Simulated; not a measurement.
**C3H9BO3 (trimethyl borate) at r2SCAN/6-31G(d) (spherical functions)**

What is the vertical singlet–triplet gap of C3H9BO3 (trimethyl borate) at r2SCAN/6-31G* (spherical functions)? 

The results are computed with an electronic-structure code.

54 further runs of the same task are left out: 54 set aside as unsound or not needed. Runs told in other sessions of the task aren't counted.

**1. The system as given**

C3H9BO3 has 16 atoms, charge 0, and is taken as a singlet. As SMILES, `COB(OC)OC`. Geometry: relaxed at PBE0-D4/def2-TZVP.

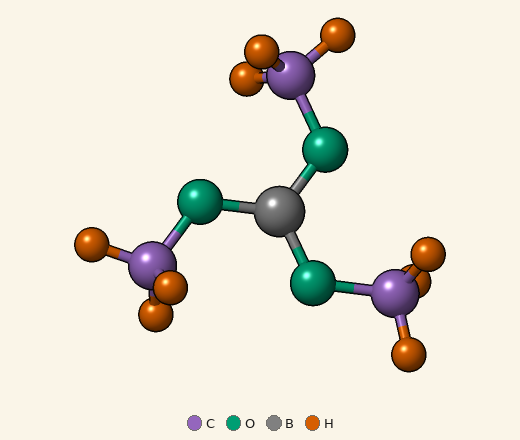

Viewed from a chosen angle; carbon purple, oxygen teal, boron grey, hydrogen orange.

**2. The energy at r2SCAN/6-31G(d) (spherical functions)**

File run.yaml:

```yaml
crystal:
  periodic: [false, false, false]
  atoms:
    - {symbol: C, position_ang: [1.447870, -1.887560, -0.352660]}
    - {symbol: O, position_ang: [0.682100, -1.066760, 0.503320]}
    - {symbol: B, position_ang: [-0.000010, -0.000060, 0.000010]}
    - {symbol: O, position_ang: [0.055870, 0.276970, -1.332890]}
    - {symbol: C, position_ang: [-0.649010, 1.381340, -1.858490]}
    - {symbol: O, position_ang: [-0.737990, 0.789670, 0.829590]}
    - {symbol: C, position_ang: [-0.798850, 0.506220, 2.211120]}
    - {symbol: H, position_ang: [0.822960, -2.352490, -1.119780]}
    - {symbol: H, position_ang: [2.235300, -1.315710, -0.850730]}
    - {symbol: H, position_ang: [1.903440, -2.666920, 0.258790]}
    - {symbol: H, position_ang: [-1.723480, 1.287510, -1.680110]}
    - {symbol: H, position_ang: [-0.465400, 1.408420, -2.932900]}
    - {symbol: H, position_ang: [-0.306990, 2.318880, -1.412170]}
    - {symbol: H, position_ang: [-1.437640, 1.258810, 2.674120]}
    - {symbol: H, position_ang: [0.193290, 0.546900, 2.668450]}
    - {symbol: H, position_ang: [-1.221450, -0.485240, 2.394340]}
basis:
  gaussian:
    orbitals: 6-31G_st_-spherical.json
hamiltonian:
  xc: r2scan
accuracy: high
output: {orbitals: {seedname: orbitals}}
```

The basis set 6-31G* is read from a file made from the Basis Set Exchange's data (not shown).

On the command line:

```
$ dft run run.yaml --threads 1 --pin off --max-ram 3480MiB --events-out events.jsonl --progress --plain --runs-dir runs
```

Output:

```text
Warning: RAYON_NUM_THREADS=1 ignored (pool sized by the plan → 1); use --threads N
Functional definition: r2SCAN
  name "r2SCAN"
  parameter k0 = 0.174
  parameter k1 = 0.065
  parameter a1 = 4.9479
  exchange = r2scan_x(k0 = k0, k1 = k1, a1 = a1)
  correlation = r2scan_c
2911 factors; integrals over basis functions are off by at most 7.8e-9 eV
mean field evaluation 1: about -10063.2407 eV, gradient 6.8e1 eV
mean field evaluation 2: about -10056.0583 eV, gradient 9.2e1 eV
mean field evaluation 4: about -10072.5736 eV, gradient 2.9e0 eV
mean field evaluation 8: about -10072.5871 eV, gradient 1.9e-1 eV
mean field evaluation 16: about -10072.5872 eV, gradient 1.5e-5 eV
mean field -10072.58718171 eV, -370.1607514830 hartree, gradient 9.4e-8 eV, S^2 0.000000; 0 other end points of the search recorded, 0 dependent functions left out
reference -10072.58718240 eV, -370.1607515084 hartree; 28, 28 occupied and 88, 88 virtual orbitals, 2911 factors
Total energy: -10072.58718240 eV, -370.1607515084 hartree
```

Run time: 26 s. Hardware: 1 thread of Arm Neoverse V1, shared host; peak memory 0.47 GiB.

**3. The triplet at the same level**

File molecule.yaml:

```yaml
crystal:
  periodic: [false, false, false]
  atoms:
    - {symbol: C, position_ang: [1.447870, -1.887560, -0.352660]}
    - {symbol: O, position_ang: [0.682100, -1.066760, 0.503320]}
    - {symbol: B, position_ang: [-0.000010, -0.000060, 0.000010]}
    - {symbol: O, position_ang: [0.055870, 0.276970, -1.332890]}
    - {symbol: C, position_ang: [-0.649010, 1.381340, -1.858490]}
    - {symbol: O, position_ang: [-0.737990, 0.789670, 0.829590]}
    - {symbol: C, position_ang: [-0.798850, 0.506220, 2.211120]}
    - {symbol: H, position_ang: [0.822960, -2.352490, -1.119780]}
    - {symbol: H, position_ang: [2.235300, -1.315710, -0.850730]}
    - {symbol: H, position_ang: [1.903440, -2.666920, 0.258790]}
    - {symbol: H, position_ang: [-1.723480, 1.287510, -1.680110]}
    - {symbol: H, position_ang: [-0.465400, 1.408420, -2.932900]}
    - {symbol: H, position_ang: [-0.306990, 2.318880, -1.412170]}
    - {symbol: H, position_ang: [-1.437640, 1.258810, 2.674120]}
    - {symbol: H, position_ang: [0.193290, 0.546900, 2.668450]}
    - {symbol: H, position_ang: [-1.221450, -0.485240, 2.394340]}
basis:
  gaussian: {orbitals: 6-31G_st_-spherical.json}
magnetization: {spin_polarized: true, initial_magnetization: 2}
hamiltonian: {xc: r2scan}
accuracy: high
output: {orbitals: {seedname: orbitals}}
```

The basis set 6-31G* is read from a file made from the Basis Set Exchange's data (not shown).

On the command line:

```
$ dft run molecule.yaml --threads 1 --pin off --max-ram 3480MiB --events-out events.jsonl --progress --plain --runs-dir runs
```

Output:

```text
Warning: RAYON_NUM_THREADS=1 ignored (pool sized by the plan → 1); use --threads N
[... 7 set-up lines as earlier in the session ...]
2911 factors; integrals over basis functions are off by at most 7.8e-9 eV
mean field evaluation 1: about -10056.6092 eV, gradient 4.3e1 eV
mean field evaluation 2: about -10037.7866 eV, gradient 7.4e1 eV
mean field evaluation 4: about -10062.9450 eV, gradient 2.0e1 eV
mean field evaluation 8: about -10064.0397 eV, gradient 1.2e1 eV
mean field evaluation 16: about -10064.6955 eV, gradient 5.1e-3 eV
mean field evaluation 32: about -10061.5967 eV, gradient 1.3e1 eV
mean field evaluation 64: about -10064.6955 eV, gradient 3.4e-3 eV
mean field evaluation 96: about -10062.9142 eV, gradient 6.4e-1 eV
mean field -10064.69551569 eV, -369.8707381059 hartree, gradient 2.4e-8 eV, S^2 2.005437; 8 other end points of the search recorded, 0 dependent functions left out
reference -10064.69551724 eV, -369.8707381630 hartree; 29, 27 occupied and 87, 89 virtual orbitals, 2911 factors
Total energy: -10064.69551724 eV, -369.8707381630 hartree
```

Wall time 2.4 min (1 thread of Arm Neoverse V1, shared host); peak memory 0.73 GiB.

**4. Summary of results**

At r2SCAN/6-31G* (spherical functions):

| quantity | value |
| --- | --- |
| singlet: total energy | -370.16075 Eh |
| singlet: HOMO energy | -6.57 eV |
| singlet: LUMO energy | 2.01 eV |
| singlet: HOMO–LUMO gap | 8.58 eV |
| triplet: total energy | -369.87074 Eh |
| triplet: ⟨S²⟩ | 2.005 |
| vertical energy of the triplet above the singlet | 7.892 eV |

**Reading.** At this shape the triplet lies 7.89 eV (761 kJ/mol) above the singlet.
